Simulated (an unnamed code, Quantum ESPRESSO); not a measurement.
# Band edges of honeycomb BAs, 1 layer under strain, part 2 of 2

Aim: band edges, gap and stiffness of honeycomb BAs, 1 layer under biaxial strain.

Quantum ESPRESSO 7.5; plane-wave DFT, PBE, GBRV ultrasoft pseudopotentials; geometry by the unnamed code with PAW datasets.

So far: The starting structure; Relaxation with the unnamed code.

**3. The script**

Under ESM bc1 levels count from the vacuum, or from the mean of the two vacuum levels where the sheet has a dipole, so band edges at unlike strains can be compared.

Level of this step: plane-wave DFT, PBE, GBRV ultrasoft pseudopotentials (Quantum ESPRESSO 7.5).

File run.py:

```python
import json
import numpy as np
from ase import Atoms
from ase.calculators.espresso import Espresso, EspressoProfile

profile = EspressoProfile(command='mpirun -n 2 pw.x -nk 2', pseudo_dir='../pseudo')
pseudopotentials = {'As': 'as_pbe_v1.uspp.F.UPF', 'B': 'b_pbe_v1.4.uspp.F.UPF'}
system = {'ecutwfc': 40, 'ecutrho': 200, 'occupations': 'smearing', 'smearing': 'fd', 'degauss': 0.002}


def calculator(name, kpts, **extra):
    data = dict(control=dict(tprnfor=True, verbosity='high', disk_io='none'),
                system=system | extra,
                electrons=dict(conv_thr=1e-09, mixing_beta=0.4, mixing_mode='plain',
                               electron_maxstep=100))
    return Espresso(profile=profile, directory=name, pseudopotentials=pseudopotentials, kpts=kpts, input_data=data)


def centre(atoms):
    z = atoms.positions[:, 2]
    atoms.positions[:, 2] -= (z.max() + z.min()) / 2  # ESM wants the slab about z = 0
    return atoms

sheet = Atoms(
    ['As', 'B'],
    scaled_positions=[
        [0.6666666667, 0.3333333333, 0.4999998767],
        [0.3333333333, 0.6666666667, 0.5000001233]],
    cell=[
        [3.384183091425, 0.000000000000, 0.000000000000],
        [-1.692091545712, 2.930788528232, 0.000000000000],
        [0.000000000000, 0.000000000000, 15.000000000000]],
    pbc=True)

rows = []
for strain in [-0.03, -0.015, 0.0, 0.015, 0.03]:
    atoms = sheet.copy()
    atoms.set_cell(sheet.cell.array * [[1 + strain], [1 + strain], [1]], scale_atoms=True)
    atoms = centre(atoms)
    atoms.calc = calculator(f's{strain:+.3f}', (12, 12, 1), assume_isolated='esm', esm_bc='bc1', nbnd=8)
    energy = atoms.get_potential_energy()
    levels = np.array([atoms.calc.get_eigenvalues(kpt=i) for i in range(len(atoms.calc.get_ibz_k_points()))])
    top, bottom = levels[:, 3].max(), levels[:, 4].min()
    direct = (levels[:, 4] - levels[:, 3]).min()
    rows.append([strain, energy, top, bottom, direct])
    print(f'strain {strain:+.3f}: E = {energy:.5f} eV, valence top {top:.3f}, conduction bottom {bottom:.3f}, '
          f'gap {bottom - top:.3f}, least direct gap {direct:.3f} eV')

x, energy, top, bottom, direct = np.array(rows).T
area = np.linalg.norm(np.cross(*sheet.cell[:2]))
stiffness = np.polyfit(x, energy, 2)[0] / area * 16.0218  # C11 + C12, heights clamped
print(f'valence and conduction edges move by {np.polyfit(x, top, 1)[0]:.2f} and {np.polyfit(x, bottom, 1)[0]:.2f} eV per unit biaxial strain')
print(f'C11 + C12 with clamped heights: {stiffness:.1f} N/m')
json.dump(dict(rows=rows, stiffness=stiffness), open('result.json', 'w'))
```

Run with:

```console
OMP_NUM_THREADS=1 python run.py
```

The program printed:

```text
strain -0.030: E = -634.04510 eV, valence top -4.745, conduction bottom -4.064, gap 0.680, least direct gap 0.680 eV
strain -0.015: E = -634.12972 eV, valence top -4.826, conduction bottom -4.107, gap 0.719, least direct gap 0.719 eV
strain +0.000: E = -634.16188 eV, valence top -4.900, conduction bottom -4.147, gap 0.753, least direct gap 0.753 eV
strain +0.015: E = -634.14812 eV, valence top -4.968, conduction bottom -4.186, gap 0.782, least direct gap 0.782 eV
strain +0.030: E = -634.09441 eV, valence top -5.029, conduction bottom -4.223, gap 0.806, least direct gap 0.806 eV
valence and conduction edges move by -4.74 and -2.64 eV per unit biaxial strain
C11 + C12 with clamped heights: 165.4 N/m
```

The input that ASE wrote for the first run, and its log:

```
&CONTROL
   verbosity        = 'high'
   tprnfor          = .true.
   disk_io          = 'none'
   pseudo_dir       = '../pseudo'
/
&SYSTEM
   nbnd             = 8
   ecutwfc          = 40
   ecutrho          = 200
   occupations      = 'smearing'
   degauss          = 0.002
   smearing         = 'fd'
   assume_isolated  = 'esm'
   esm_bc           = 'bc1'
   ntyp             = 2
   nat              = 2
   ibrav            = 0
/
&ELECTRONS
   electron_maxstep = 100
   conv_thr         = 1e-09
   mixing_mode      = 'plain'
   mixing_beta      = 0.4
/
&IONS
/
&CELL
/
&FCP
/
&RISM
/
ATOMIC_SPECIES
As 74.921595 as_pbe_v1.uspp.F.UPF
B 10.81 b_pbe_v1.4.uspp.F.UPF

K_POINTS automatic
12 12 1  0 0 0

CELL_PARAMETERS angstrom
3.28265759868225 0.00000000000000 0.00000000000000
-1.64132879934064 2.84286487238504 0.00000000000000
0.00000000000000 0.00000000000000 15.00000000000000

ATOMIC_POSITIONS angstrom
As 1.6413287995 0.9476216240 -0.0000018495  
B -0.0000000002 1.8952432484 0.0000018495
```

```text
Program PWSCF v.7.5 starts
[citation notice left out]

     Parallel version (MPI & OpenMP), running on       2 processor cores
     Number of MPI processes:                 2
     Threads/MPI process:                     1

     MPI processes distributed on     1 nodes
[... 1 line left out ...]

Warning: card &CELL ignored
Warning: card &FCP ignored
Warning: card &RISM ignored

     Current dimensions of program PWSCF are:
     Max number of different atomic species (ntypx) = 10
     Max number of k-points (npk) =  40000
     Max angular momentum in pseudopotentials (lmaxx) =  4
     Message from routine setup:
     using ibrav=0 with symmetry is DISCOURAGED, use correct ibrav instead

     K-points division:     npool     =       2
     Subspace diagonalization in iterative solution of the eigenvalue problem:
     a serial algorithm will be used

     G-vector sticks info
     --------------------
     sticks:   dense  smooth     PW     G-vecs:    dense   smooth      PW
     Sum         517     421    121                45007    32227    5403

     Using Slab Decomposition

     bravais-lattice index     =            0
     lattice parameter (alat)  =       6.2033  a.u.
     unit-cell volume          =     944.6472 (a.u.)^3
     number of atoms/cell      =            2
     number of atomic types    =            2
     number of electrons       =         8.00
     number of Kohn-Sham states=            8
     kinetic-energy cutoff     =      40.0000  Ry
     charge density cutoff     =     200.0000  Ry
     scf convergence threshold =      1.0E-09
     mixing beta               =       0.4000
     number of iterations used =            8  plain     mixing
     Exchange-correlation=  SLA  PW   PBX  PBC
                           (   1   4   3   4   0   0   0)

     Effective Screening Medium Method
     =================================
     Boundary Conditions: Vacuum-Slab-Vacuum
     total charge in unit cell        =   0.0000
     grid points for fit at edges     =        4

[... 10 lines left out ...]
     PseudoPot. # 1 for As read from file:
     ../pseudo/as_pbe_v1.uspp.F.UPF
     Pseudo is Ultrasoft + core correction, Zval =  5.0
     Generated by new atomic code, or converted to UPF format
     Using radial grid of  875 points,  6 beta functions with:
                l(1) =   0
                l(2) =   0
                l(3) =   1
                l(4) =   1
                l(5) =   2
                l(6) =   2
     Q(r) pseudized with  8 coefficients,  rinner =    1.300   1.300   1.300
                                                       1.300   1.300

     PseudoPot. # 2 for B  read from file:
     ../pseudo/b_pbe_v1.4.uspp.F.UPF
     Pseudo is Ultrasoft + core correction, Zval =  3.0
     Generated by new atomic code, or converted to UPF format
     Using radial grid of  781 points,  4 beta functions with:
                l(1) =   0
[... 393 lines left out ...]
[... 1 line left out ...]

     negative rho (up, down):  1.553E-04 0.000E+00

[... 1 line left out ...]

     total energy              =     -46.60145923 Ry
     estimated scf accuracy    <       0.00000020 Ry

     iteration # 10     ecut=    40.00 Ry     beta= 0.40
[... 1 line left out ...]

[... 1 line left out ...]
------------------
     c_bands:  1 eigenvalues not converged
[... 1 line left out ...]

     negative rho (up, down):  1.566E-04 0.000E+00

[... 1 line left out ...]

     End of self-consistent calculation

          k = 0.0000 0.0000 0.0000 (  4041 PWs)   bands (ev):

   -19.0816  -9.0709  -6.2342  -6.2342  -1.3023  -0.1399   0.3803   0.3818

     occupation numbers
     1.0000   1.0000   1.0000   1.0000   0.0000   0.0000   0.0000   0.0000

[... 72 lines left out ...]

     the Fermi energy is    -4.4044 ev

!    total energy              =     -46.60145923 Ry
     estimated scf accuracy    <          3.1E-10 Ry
     smearing contrib. (-TS)   =      -0.00000001 Ry
     internal energy E=F+TS    =     -46.60145923 Ry

     The total energy is F=E-TS. E is the sum of the following terms:
     one-electron contribution =      35.72138680 Ry
     hartree contribution      =     -17.17629632 Ry
     xc contribution           =     -34.59470899 Ry
     ewald contribution        =     -30.55184072 Ry

     convergence has been achieved in  10 iterations

     negative rho (up, down):  1.566E-04 0.000E+00

     Forces acting on atoms (cartesian axes, Ry/au):

     atom    1 type  1   force =     0.00000000    0.00000000    0.00000000
     atom    2 type  2   force =     0.00000000    0.00000000    0.00000000
     The non-local contrib.  to forces
     atom    1 type  1   force =     0.00000000    0.00000000    0.00000000
     atom    2 type  2   force =     0.00000000    0.00000000    0.00000000
     The ionic contribution  to forces
     atom    1 type  1   force =    -0.00000000    0.00000000   -0.00002034
     atom    2 type  2   force =     0.00000000   -0.00000000    0.00002034
     The local contribution  to forces
     atom    1 type  1   force =    -0.00000000    0.00000000    0.00004740
     atom    2 type  2   force =     0.00000000   -0.00000000   -0.00002269
     The core correction contribution to forces
     atom    1 type  1   force =     0.00000000   -0.00000000    0.00000001
     atom    2 type  2   force =    -0.00000000    0.00000000   -0.00000011
     The Hubbard contrib.    to forces
     atom    1 type  1   force =     0.00000000    0.00000000    0.00000000
     atom    2 type  2   force =     0.00000000    0.00000000    0.00000000
     The SCF correction term to forces
     atom    1 type  1   force =    -0.00000000    0.00000000    0.00000000
     atom    2 type  2   force =    -0.00000000    0.00000000    0.00000000

     Total force =     0.000000     Total SCF correction =     0.000000
     Message from routine punch:
     Nothing written, as per user request (disk_io='none')

[... 1 line left out ...]

[... 1 line left out ...]

[... 1 line left out ...]

[... 3 lines left out ...]

[... 1 line left out ...]

[... 2 lines left out ...]

[... 1 line left out ...]

[... 1 line left out ...]

=------------------------------------------------------------------------------=
   JOB DONE.
=------------------------------------------------------------------------------=
```

Numbers from this step:

```
biaxial stiffness : 165.4 N/m
```

Band edge from the vacuum level against biaxial strain:

| biaxial strain (%) | valence top (eV) | conduction bottom (eV) |
| --- | --- | --- |
| -3.00 | -4.74 | -4.06 |
| -1.50 | -4.83 | -4.11 |
| 0.00 | -4.90 | -4.15 |
| 1.50 | -4.97 | -4.19 |
| 3.00 | -5.03 | -4.22 |

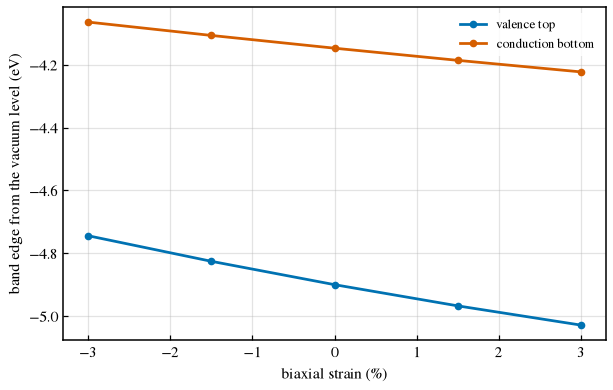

Band edge from the vacuum level, plotted against biaxial strain.

Gap against biaxial strain:

| biaxial strain (%) | on the mesh (eV) | least direct (eV) |
| --- | --- | --- |
| -3.00 | 0.680 | 0.680 |
| -1.50 | 0.719 | 0.719 |
| 0.00 | 0.753 | 0.753 |
| 1.50 | 0.782 | 0.782 |
| 3.00 | 0.806 | 0.806 |

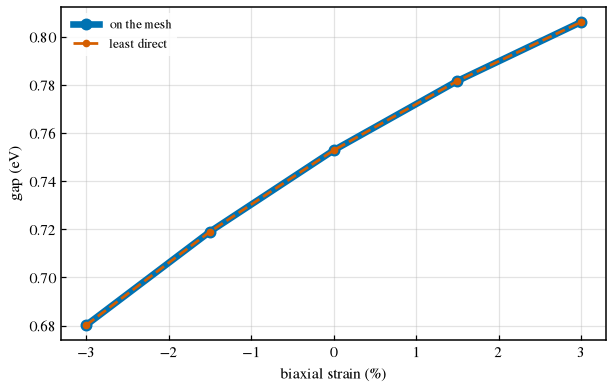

Gap, plotted against biaxial strain.

The energy over the lowest by biaxial strain:

| biaxial strain (%) | energy over the lowest (meV) |
| --- | --- |
| -3.00 | 117 |
| -1.50 | 32.2 |
| 0.00 | 0 |
| 1.50 | 13.8 |
| 3.00 | 67.5 |

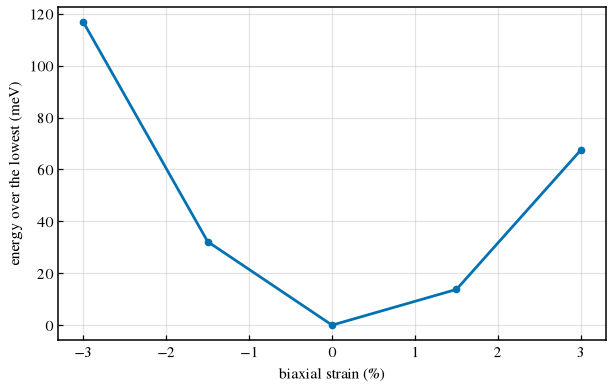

Energy over the lowest, plotted against biaxial strain.

**4. Running the series: RPBE, GBRV ultrasoft**

Level of this step: plane-wave DFT, RPBE, GBRV ultrasoft pseudopotentials made under PBE (Quantum ESPRESSO 7.5). input_dft overrides the functional of the files.

run.py is the input of step 3 with these lines changed:

```diff
@@ -7,3 +7,3 @@
 pseudopotentials = {'As': 'as_pbe_v1.uspp.F.UPF', 'B': 'b_pbe_v1.4.uspp.F.UPF'}
-system = {'ecutwfc': 40, 'ecutrho': 200, 'occupations': 'smearing', 'smearing': 'fd', 'degauss': 0.002}
+system = {'ecutwfc': 40, 'ecutrho': 200, 'input_dft': 'rpbe', 'occupations': 'smearing', 'smearing': 'fd', 'degauss': 0.002}
```

Run with:

```console
OMP_NUM_THREADS=1 python run.py
```

The program printed:

```text
strain -0.030: E = -635.23162 eV, valence top -4.651, conduction bottom -3.970, gap 0.681, least direct gap 0.681 eV
strain -0.015: E = -635.32934 eV, valence top -4.734, conduction bottom -4.012, gap 0.722, least direct gap 0.722 eV
strain +0.000: E = -635.37431 eV, valence top -4.809, conduction bottom -4.053, gap 0.757, least direct gap 0.757 eV
strain +0.015: E = -635.37301 eV, valence top -4.878, conduction bottom -4.091, gap 0.787, least direct gap 0.787 eV
strain +0.030: E = -635.33143 eV, valence top -4.940, conduction bottom -4.128, gap 0.812, least direct gap 0.812 eV
valence and conduction edges move by -4.81 and -2.64 eV per unit biaxial strain
C11 + C12 with clamped heights: 166.6 N/m
```

This step gave:

| Quantity | Value |
| --- | --- |
| biaxial stiffness | 166.6 N/m |

Band edge from the vacuum level against biaxial strain:

| biaxial strain (%) | valence top (eV) | conduction bottom (eV) |
| --- | --- | --- |
| -3.00 | -4.65 | -3.97 |
| -1.50 | -4.73 | -4.01 |
| 0.00 | -4.81 | -4.05 |
| 1.50 | -4.88 | -4.09 |
| 3.00 | -4.94 | -4.13 |

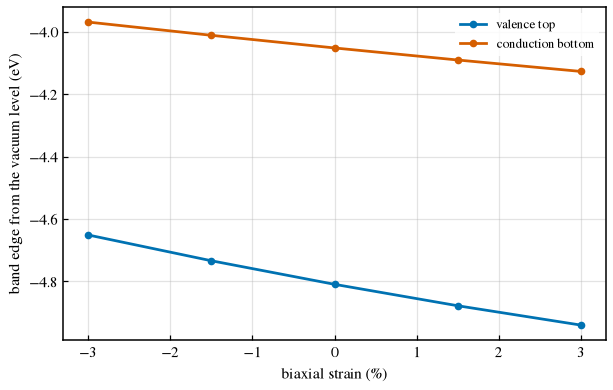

Band edge from the vacuum level, plotted against biaxial strain.

The gap by biaxial strain:

| biaxial strain (%) | on the mesh (eV) | least direct (eV) |
| --- | --- | --- |
| -3.00 | 0.681 | 0.681 |
| -1.50 | 0.722 | 0.722 |
| 0.00 | 0.757 | 0.757 |
| 1.50 | 0.787 | 0.787 |
| 3.00 | 0.812 | 0.812 |

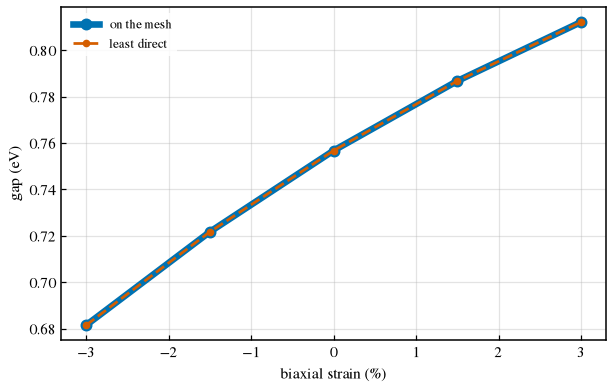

Gap, plotted against biaxial strain.

The energy over the lowest by biaxial strain:

| biaxial strain (%) | energy over the lowest (meV) |
| --- | --- |
| -3.00 | 143 |
| -1.50 | 45.0 |
| 0.00 | 0 |
| 1.50 | 1.30 |
| 3.00 | 42.9 |

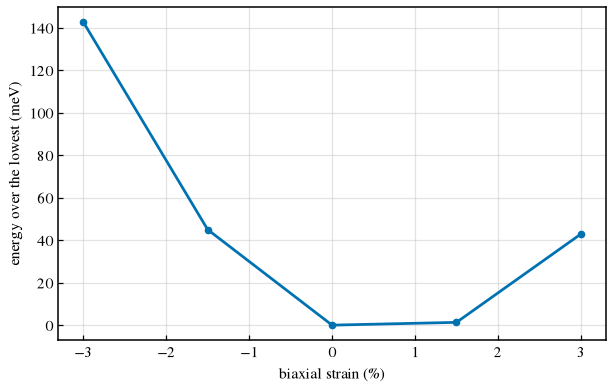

Energy over the lowest against biaxial strain.

**5. By hand**

Under equal strain ε in the plane, E = A (C11 + C12) ε². From the points at ±1.5 %: d²E/dε² = (32.16 + 13.76 − 2 × 0.00) meV / 0.015² = 204 eV, and 204/(2 × 9.918 Å²) × 16.02 = 165 N/m.

**6. What came out**

- C11 + C12, heights clamped, PBE, GBRV ultrasoft: 165 N/m
- gap on the mesh at zero strain, PBE, GBRV ultrasoft: 0.75 eV
- valence top below the vacuum at zero strain, PBE, GBRV ultrasoft: 4.90 eV
- shift of the valence top per unit biaxial strain, PBE, GBRV ultrasoft: -4.7 eV
- shift of the conduction bottom per unit biaxial strain, PBE, GBRV ultrasoft: -2.6 eV
- C11 + C12, heights clamped, RPBE, GBRV ultrasoft (made under PBE): 167 N/m
- gap on the mesh at zero strain, RPBE, GBRV ultrasoft (made under PBE): 0.76 eV
- valence top below the vacuum at zero strain, RPBE, GBRV ultrasoft (made under PBE): 4.81 eV
- shift of the valence top per unit biaxial strain, RPBE, GBRV ultrasoft (made under PBE): -4.8 eV
- shift of the conduction bottom per unit biaxial strain, RPBE, GBRV ultrasoft (made under PBE): -2.6 eV

What this shows: The sheet's biaxial stiffness comes to 165 N/m and its gap at zero strain to 0.75 eV (PBE, GBRV ultrasoft). From −3 % to +3 % the gap on the mesh goes from 0.68 to 0.81 eV; it is direct at every strain. Zero strain is the PBE cell; under RPBE the energy is lowest near +0.8 %, so its stiffness is taken away from its own minimum. Semilocal gaps are too small. Spin-orbit coupling is left out; depending on the atoms that carry the levels of interest, it can split and shift them by tens to hundreds of meV.

[Logs are printed without paths, hosts, clocks, repeated set-up lines and the standing remarks that a program may print on its own settings, such as how far it seeks lower states.]

[Hosts, paths, dates, database ids (printed as entryN), source tags and the programs' standing remarks are cut or masked in the printed files.]

[Maps of the electrostatic potential energy from the unnamed code leave out the sawtooth potential of an applied field or a dipole correction, so their vacuum need not be flat; planar profiles and work functions include it.]
